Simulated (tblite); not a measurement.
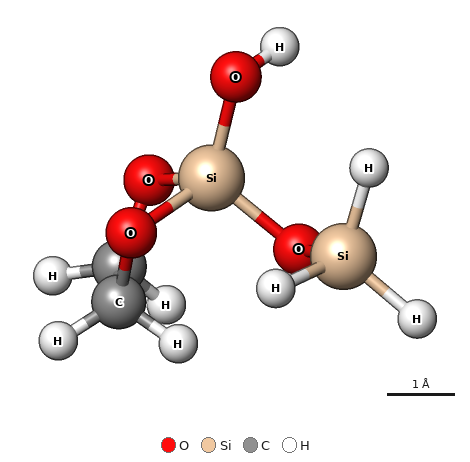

**Figure 1.** The input geometry (ball-and-stick view, seen at a tilt).

## Geometry relaxation, with input and output: C$_{2}$H$_{8}$O$_{4}$Si$_{2}$

- system: C$_{2}$H$_{8}$O$_{4}$Si$_{2}$
- method: GFN2-xTB geometry optimisation, gas phase (tblite 0.8.0)

It belongs to a series of runs on one base structure; here: constitutional isomer.

**What the program printed**
```
step      E/eV     max force
  0    -769.35312    3.079
  1    -769.78958    2.019
  2    -769.99738    1.218
  3    -770.07661    0.792
  4    -770.16010    0.779
  5    -770.22688    0.725
  6    -770.30685    0.637
  7    -770.36170    0.624
  8    -770.40991    0.587
  9    -770.45077    0.439
 10    -770.48645    0.438
 11    -770.51789    0.470
 12    -770.55339    0.443
 13    -770.59773    0.540
 14    -770.64482    0.640
 15    -770.68370    0.492
 16    -770.71591    0.520
 17    -770.74715    0.488
 18    -770.77361    0.389
 19    -770.78807    0.639
 20    -770.80385    0.503
 21    -770.81871    0.360
 22    -770.83620    0.255
 23    -770.85796    0.331
 24    -770.87151    0.348
 25    -770.87958    0.246
 26    -770.88793    0.190
 27    -770.89396    0.170
 28    -770.89884    0.155
 29    -770.90391    0.221
 30    -770.90962    0.190
 31    -770.91421    0.351
 32    -770.91774    0.180
 33    -770.91976    0.116
 34    -770.92199    0.123
 35    -770.92441    0.144
 36    -770.92814    0.143
 37    -770.93149    0.151
 38    -770.93452    0.155
 39    -770.93717    0.123
 40    -770.93494    0.565
 41    -770.94132    0.109
 42    -770.94303    0.099
 43    -770.94631    0.091
 44    -770.94701    0.070
 45    -770.94845    0.066
 46    -770.94919    0.081
 47    -770.95045    0.084
 48    -770.95144    0.090
 49    -770.95231    0.093
 50    -770.95299    0.086
 51    -770.95368    0.068
 52    -770.95429    0.100
 53    -770.95503    0.086
 54    -770.95570    0.105
 55    -770.95661    0.091
 56    -770.95745    0.106
 57    -770.95956    0.099
 58    -770.96100    0.113
 59    -770.96183    0.085
 60    -770.96253    0.211
 61    -770.96352    0.144
 62    -770.96686    0.108
 63    -770.96850    0.089
 64    -770.97018    0.094
 65    -770.97105    0.075
 66    -770.97182    0.075
 67    -770.97259    0.081
 68    -770.97357    0.088
 69    -770.97477    0.074
 70    -770.97565    0.066
 71    -770.97637    0.064
 72    -770.97703    0.061
 73    -770.97763    0.050
 74    -770.97799    0.035
 75    -770.97817    0.029
 76    -770.97830    0.027
 77    -770.97846    0.029
 78    -770.97868    0.030
 79    -770.97899    0.035
 80    -770.97932    0.037
 81    -770.97959    0.044
 82    -770.97980    0.049
 83    -770.98008    0.048
 84    -770.98050    0.042
 85    -770.98104    0.049
 86    -770.98155    0.045
 87    -770.98195    0.042
 88    -770.98231    0.044
 89    -770.98274    0.057
 90    -770.98325    0.051
 91    -770.98368    0.048
 92    -770.98398    0.036
 93    -770.98416    0.083
 94    -770.98433    0.047
 95    -770.98455    0.029
 96    -770.98475    0.049
 97    -770.98483    0.027
 98    -770.98499    0.026
 99    -770.98511    0.018
100    -770.98518    0.025
101    -770.98522    0.029
102    -770.98527    0.017
103    -770.98535    0.029
104    -770.98538    0.021
105    -770.98540    0.011
106    -770.98542    0.009
```

**Trajectory as extended XYZ (Å, eV, eV/Å), 7 of the 107 frames kept, from step=0 to step=106**
```
16
Properties=species:S:1:pos:R:3:forces:R:3 step=0 energy=-769.35312
O     0.8163    2.0935    1.3400   -0.7770  -0.4230  -2.0860
Si   -0.0056    0.8935    0.5069   -0.6880   0.0690   1.0350
O     0.8634    0.1954   -0.7901    0.4900   0.7380   2.3010
Si    2.3326   -0.4121   -0.1710   -0.2120  -0.2880   0.3040
O    -0.4886   -0.4492    1.5009    0.4340   1.7990  -1.4590
C    -1.3273   -1.0402    0.5296    1.2570  -2.0190   0.7240
C    -2.0980   -0.0029   -0.1829   -2.3370   0.3560  -1.9730
O    -1.6214    1.2696    0.0779    2.3480  -0.1310   0.5320
H     1.0388    2.8579    0.7523   -0.3150  -1.0450   0.9480
H     3.0861    0.6632    0.5028   -0.1630  -0.0650  -0.3190
H     3.1022   -1.0569   -1.2348   -0.4070   0.2550  -0.1950
H     2.0688   -1.4284    0.8938   -0.0200   0.3100  -0.4730
H    -0.6105   -1.4985   -0.1841   -0.6280  -0.3910   0.1590
H    -1.9783   -1.8245    0.9697    0.5050   0.4530   0.0280
H    -1.9922   -0.1333   -1.2845   -0.1880  -0.2600   0.3750
H    -3.1940   -0.1183    0.0297    0.7010   0.6420   0.0980
16
Properties=species:S:1:pos:R:3:forces:R:3 step=18 energy=-770.77361
O     0.2835    2.1891    1.4190   -0.0620   0.1160   0.0180
Si   -0.0219    0.9038    0.4970    0.2730   0.1490  -0.1520
O     1.3013    0.5847   -0.3800    0.0360  -0.0870   0.2490
Si    2.5873   -0.3907   -0.1359   -0.2120   0.1340   0.0080
O    -0.4987   -0.3973    1.3687   -0.1240   0.2300  -0.2720
C    -1.4008   -1.0989    0.5549   -0.2720   0.2110  -0.0960
C    -2.1351   -0.0746   -0.3451    0.2640  -0.0860   0.1870
O    -1.2766    1.0209   -0.5444    0.0020  -0.2300   0.2320
H     0.9552    2.7842    1.0876   -0.1250  -0.0860   0.1180
H     3.5870    0.4730    0.5107    0.0310  -0.0960  -0.2090
H     2.6870   -0.8200   -1.5257    0.3730  -0.1100   0.0100
H     2.2961   -1.4904    0.7915    0.0210   0.0050  -0.1120
H    -0.8461   -1.8022   -0.0721    0.0200  -0.0460   0.0210
H    -2.1210   -1.6287    1.1697    0.0050  -0.1770   0.2140
H    -2.3733   -0.5378   -1.3005   -0.1560   0.1170  -0.1070
H    -3.0316    0.2938    0.1607   -0.0720  -0.0450  -0.1090
16
Properties=species:S:1:pos:R:3:forces:R:3 step=35 energy=-770.92441
O    -0.0178    2.2762    1.3065    0.0550   0.0110  -0.0430
Si   -0.0153    0.9117    0.4439    0.0130  -0.0290   0.0110
O     1.4721    0.6825   -0.1504   -0.0210  -0.0070   0.0080
Si    2.6979   -0.3911   -0.1828   -0.0350   0.0260   0.1060
O    -0.5354   -0.3619    1.3321    0.0170  -0.0490  -0.0040
C    -1.4867   -1.0876    0.6011   -0.0360   0.0840  -0.0250
C    -2.1557   -0.0932   -0.3674    0.1340  -0.0400   0.0360
O    -1.1840    0.8690   -0.6992    0.0140  -0.0720  -0.0020
H     0.8060    2.7504    1.3892   -0.0640  -0.0140   0.0210
H     3.8483    0.3644    0.3236   -0.0900  -0.0180   0.0030
H     2.8645   -0.7857   -1.5754   -0.0340  -0.0050  -0.1090
H     2.3659   -1.5420    0.6608    0.0640   0.0380  -0.0260
H    -0.9738   -1.8703    0.0263   -0.0560   0.0150   0.0820
H    -2.2007   -1.5371    1.2932    0.0090  -0.0010  -0.0200
H    -2.5042   -0.5933   -1.2745    0.0120   0.0970   0.0190
H    -2.9887    0.4167    0.1292    0.0180  -0.0360  -0.0570
16
Properties=species:S:1:pos:R:3:forces:R:3 step=53 energy=-770.95503
O    -0.1830    2.2856    1.1786   -0.0310   0.0270  -0.0090
Si    0.0290    0.8641    0.4424    0.0110  -0.0590   0.0540
O     1.5835    0.7125    0.0600    0.0350   0.0080   0.0090
Si    2.7557   -0.3776   -0.2372   -0.0080  -0.0110   0.0180
O    -0.5194   -0.3939    1.3412   -0.0290  -0.0280   0.0160
C    -1.5501   -1.0641    0.6666   -0.0260  -0.0080  -0.0020
C    -2.0786   -0.1004   -0.4091   -0.0290  -0.0600  -0.0080
O    -0.9993    0.6997   -0.8117   -0.0140   0.0450  -0.0010
H     0.5489    2.6945    1.6279    0.0660   0.0410   0.0370
H     3.9449    0.3431    0.2132   -0.0180  -0.0030  -0.0080
H     2.7406   -0.6552   -1.6694    0.0060  -0.0010  -0.0680
H     2.5237   -1.6052    0.5252    0.0100   0.0200   0.0080
H    -1.1435   -1.9716    0.2037    0.0120   0.0430   0.0100
H    -2.3279   -1.3427    1.3802    0.0030   0.0250   0.0160
H    -2.4790   -0.6228   -1.2771    0.0070  -0.0400  -0.0480
H    -2.8530    0.5429    0.0216    0.0050   0.0030  -0.0230
16
Properties=species:S:1:pos:R:3:forces:R:3 step=71 energy=-770.97637
O    -0.1368    2.3155    1.2164   -0.0390  -0.0080   0.0050
Si    0.0295    0.8601    0.5356   -0.0050   0.0060   0.0270
O     1.5914    0.6420    0.2130    0.0050   0.0140   0.0330
Si    2.7531   -0.3675   -0.3086    0.0150   0.0060  -0.0050
O    -0.6183   -0.3461    1.4367   -0.0170   0.0160   0.0240
C    -1.6274   -1.0191    0.7356    0.0160   0.0060   0.0040
C    -2.0118   -0.1508   -0.4837   -0.0150   0.0030  -0.0040
O    -0.9361    0.7027   -0.7669    0.0090  -0.0280   0.0180
H     0.5576    2.6599    1.7703    0.0270  -0.0050  -0.0160
H     3.9569    0.3758    0.0539    0.0100   0.0030  -0.0050
H     2.5984   -0.5553   -1.7490   -0.0090  -0.0070  -0.0260
H     2.6561   -1.6447    0.3977   -0.0140  -0.0180   0.0090
H    -1.2396   -1.9931    0.4188    0.0090   0.0040  -0.0570
H    -2.4788   -1.1795    1.4024    0.0170   0.0490  -0.0180
H    -2.2161   -0.7580   -1.3689   -0.0250   0.0110   0.0380
H    -2.8857    0.4670   -0.2472    0.0160  -0.0550  -0.0280
16
Properties=species:S:1:pos:R:3:forces:R:3 step=88 energy=-770.98231
O    -0.1401    2.3069    1.2865   -0.0310   0.0070   0.0050
Si    0.0301    0.8559    0.5972   -0.0020   0.0000   0.0180
O     1.6053    0.6408    0.3365    0.0140  -0.0160  -0.0170
Si    2.7127   -0.3543   -0.3179    0.0220  -0.0160  -0.0350
O    -0.6595   -0.3380    1.4793   -0.0310   0.0090   0.0090
C    -1.6403   -1.0143    0.7437    0.0060  -0.0100  -0.0190
C    -1.9629   -0.1718   -0.5100   -0.0100   0.0180  -0.0100
O    -0.8767    0.6815   -0.7479    0.0040   0.0090   0.0200
H     0.6101    2.6948    1.7287   -0.0120  -0.0010  -0.0220
H     3.9430    0.3752   -0.0281    0.0160   0.0100   0.0080
H     2.4577   -0.5026   -1.7500   -0.0140   0.0060  -0.0030
H     2.6535   -1.6548    0.3486   -0.0100  -0.0190   0.0200
H    -1.2455   -1.9925    0.4489    0.0040  -0.0200   0.0260
H    -2.5227   -1.1546    1.3731    0.0220   0.0110  -0.0120
H    -2.1179   -0.8052   -1.3864    0.0170   0.0260  -0.0120
H    -2.8545    0.4420   -0.3461    0.0040  -0.0150   0.0260
16
Properties=species:S:1:pos:R:3:forces:R:3 step=106 energy=-770.98542
O    -0.1483    2.2898    1.3649    0.0040   0.0010  -0.0040
Si    0.0260    0.8600    0.6357    0.0030  -0.0010  -0.0010
O     1.5999    0.6457    0.3566    0.0020  -0.0010   0.0040
Si    2.6855   -0.3652   -0.3141   -0.0010   0.0020   0.0020
O    -0.6786   -0.3368    1.4980   -0.0010  -0.0010  -0.0030
C    -1.6223   -1.0284    0.7284   -0.0020  -0.0010  -0.0030
C    -1.9460   -0.1665   -0.5114   -0.0010   0.0020  -0.0010
O    -0.8698    0.7055   -0.7210    0.0000   0.0020  -0.0030
H     0.6353    2.7671    1.6221   -0.0030   0.0060   0.0040
H     3.9281    0.3529   -0.0449    0.0020  -0.0010   0.0000
H     2.4006   -0.5093   -1.7412   -0.0040  -0.0030   0.0010
H     2.6183   -1.6625    0.3607   -0.0020  -0.0010  -0.0020
H    -1.1929   -1.9900    0.4262    0.0010   0.0020  -0.0030
H    -2.5116   -1.2055    1.3368    0.0010   0.0000   0.0020
H    -2.0853   -0.7790   -1.4048    0.0030   0.0020   0.0030
H    -2.8463    0.4311   -0.3359   -0.0030  -0.0080   0.0030
```

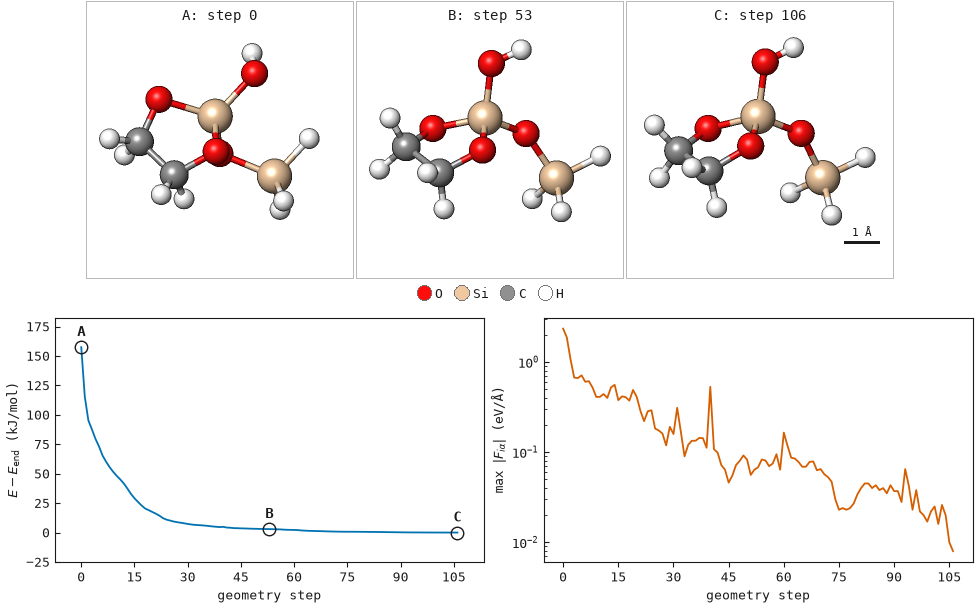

**Figure 2.** Frames of the relaxation (ball-and-stick view, seen at a tilt) above the curves, on which the letters mark them (steps are counted from 0).

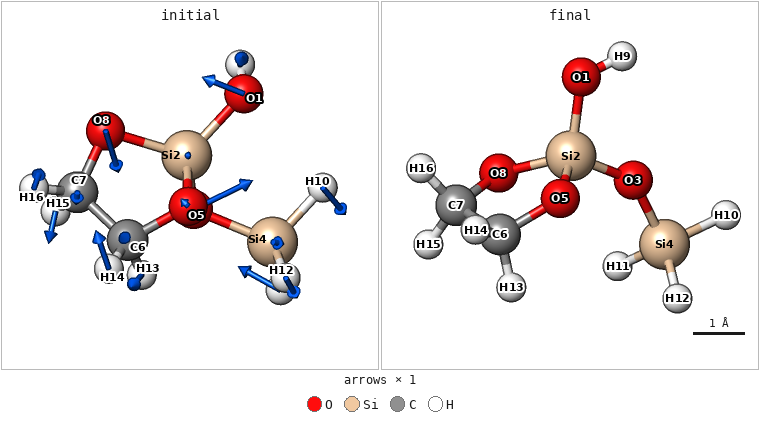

**Figure 3.** Before (left) and after (right) the relaxation, at one scale (ball-and-stick view, seen at a tilt). The blue arrows give the displacements, at true length. The energy falls by 157.5 kJ/mol in 106 geometry steps. The largest force component goes from 2.3 to 0.008 eV/Å. The largest move after the best rigid fit is that of O3, 1.42 Å. Largest moves by element: O 1.42 Å, H 1.06 Å, C 0.39 Å, Si 0.38 Å. Among the contacts that change: Si2–O5 1.739 → 1.635 Å, Si2–O3 1.710 → 1.613 Å, O3–Si4 1.706 → 1.628 Å, C6–C7 1.476 → 1.544 Å. Among the angles that change: Si2–O3–Si4 107.9° → 143.6°, Si2–O5–C6 95.4° → 111.2°, Si2–O8–C7 99.8° → 110.9°. (Atoms are counted from 1 in the order of the input.)

The run was set up as follows.

**Input**
```
{"job": {"kind": "relax", "xc": "GFN2-xTB", "basis": "xTB"}, "charge": 0, "multiplicity": 1}
O      0.816300     2.093500     1.340000
Si    -0.005600     0.893500     0.506900
O      0.863400     0.195400    -0.790100
Si     2.332600    -0.412100    -0.171000
O     -0.488600    -0.449200     1.500900
C     -1.327300    -1.040200     0.529600
C     -2.098000    -0.002900    -0.182900
O     -1.621400     1.269600     0.077900
H      1.038800     2.857900     0.752300
H      3.086100     0.663200     0.502800
H      3.102200    -1.056900    -1.234800
H      2.068800    -1.428400     0.893800
H     -0.610500    -1.498500    -0.184100
H     -1.978300    -1.824500     0.969700
H     -1.992200    -0.133300    -1.284500
H     -3.194000    -0.118300     0.029700
```

The first line tells a small driver script what to run in tblite; the rest is the geometry in Å.

Launch command:
```bash
OMP_NUM_THREADS=1 python <driver script> task.json out
```

**Results in brief**

- outcome: converged
- total energy: −770.9854 eV
- hardware: 1 CPU thread, shared host
- wall time: 1.4 s
- peak memory: 0.18 GiB

Hardware used: one thread of Arm Neoverse N1. The machine was shared with other jobs.
